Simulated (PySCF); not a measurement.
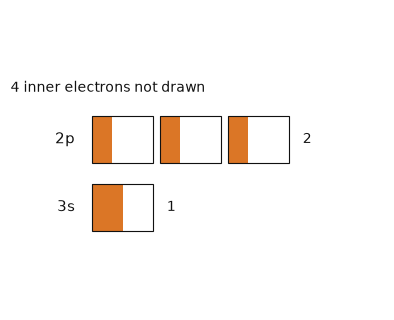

**Figure 1.** The outer shells of the nominal configuration: a box for each of the 2l + 1 orbitals, shaded by the share of the shell that is filled, with the electron count at the right.

# Atomic calculation, with input and output: F²⁺

System: F²⁺, configuration 1s2 2s2 2p2 3s1, multiplicity 4.
Method: unrestricted wB97X-V, aug-cc-pVTZ, non-relativistic, point nucleus (PySCF).

## The input
```python
from pyscf import gto, scf, dft, mp, cc
import basis_set_exchange as bse
mol = gto.M(atom="F 0 0 0", charge=2, spin=3, symmetry="D2h",
            basis=gto.basis.parse(bse.get_basis("aug-cc-pVTZ", elements=["F"], fmt="nwchem")))
mf = dft.UKS(mol, xc="WB97X_V")
mf.irrep_nelec = {'Ag': (3, 2), 'B1u': (1, 0), 'B2u': (1, 0)}
mf.kernel()
```

The script is an equivalent of what the driver set up; the driver started from orbitals of its own, so the log can be shorter than this script's would be, and it computed the properties (radii, ⟨L²⟩, response) afterwards. It held the occupations shell by shell, which the script's counts by irreducible representation don't always enforce.

Hardware: 1 CPU thread, shared host.

## Output (extracts)
```
damping factor = 0
level_shift factor = 0
DIIS = <class 'pyscf.scf.diis.CDIIS'>
diis_start_cycle = 1
diis_space = 10
diis_damp = 0
SCF conv_tol = 1e-09
SCF conv_tol_grad = None
number electrons alpha = 5  beta = 2
XC functionals = WB97X_V
    N. Mardirossian and M. Head-Gordon.,  Phys. Chem. Chem. Phys. 16, 9904-9924 (2014)
NLC functional = WB97X_V
cycle= 1 E= -96.3433006996598  delta_E= -0.00278  |g|= 0.013  |ddm|= 0.0981
cycle= 2 E= -96.3433788866895  delta_E= -7.82e-05  |g|= 0.00259  |ddm|= 0.0242
cycle= 3 E= -96.3433875674091  delta_E= -8.68e-06  |g|= 0.000625  |ddm|= 0.00946
cycle= 4 E= -96.3433885752276  delta_E= -1.01e-06  |g|= 9.25e-05  |ddm|= 0.00292
cycle= 5 E= -96.3433885947937  delta_E= -1.96e-08  |g|= 1.09e-05  |ddm|= 0.000425
cycle= 6 E= -96.3433885949312  delta_E= -1.38e-10  |g|= 1.39e-06  |ddm|= 5.95e-05
converged SCF energy = -96.3433885949312  <S^2> = 3.7510539  2S+1 = 4.0005269
```

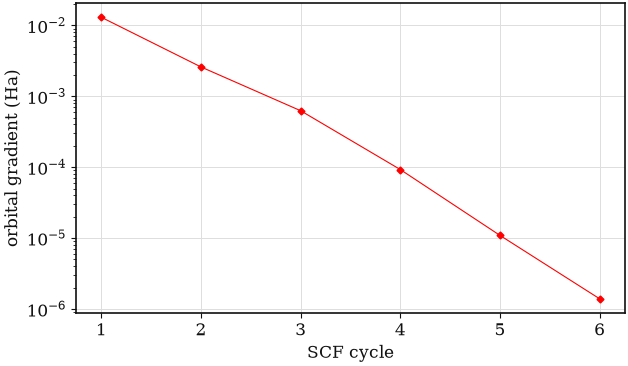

**Figure 2.** Convergence: orbital gradient against the SCF cycle. The residual falls at every step. It goes from 0.013 to 1.4×10⁻⁶ in 6 steps.

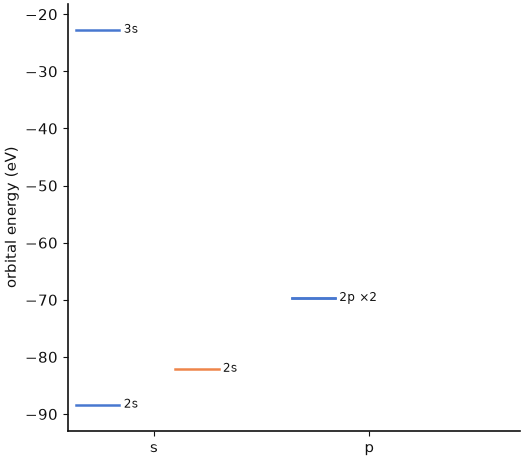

**Figure 3.** Orbital energies of the mean field, from the top down to −88.3 eV, by angular momentum, α spin at the left of each column and β at the right; ×n counts the orbitals under one label. Empty levels that the record names by l alone aren't drawn. The highest filled orbital is 3s α at −22.7 eV, the lowest empty one p α at −57.0 eV.

## Results in brief

- outcome: converged
- total energy: −96.343389 hartree
- kinetic energy: 96.033488 hartree
- ⟨S²⟩: 3.751
- ⟨L²⟩: 2.01
- SCF iterations: 6
- CPU time: 0.8 s (integrals apart)

## Notes

The driver held the occupations shell by shell, and empty p levels lie below the filled 3s. This is not the ground configuration of the species.
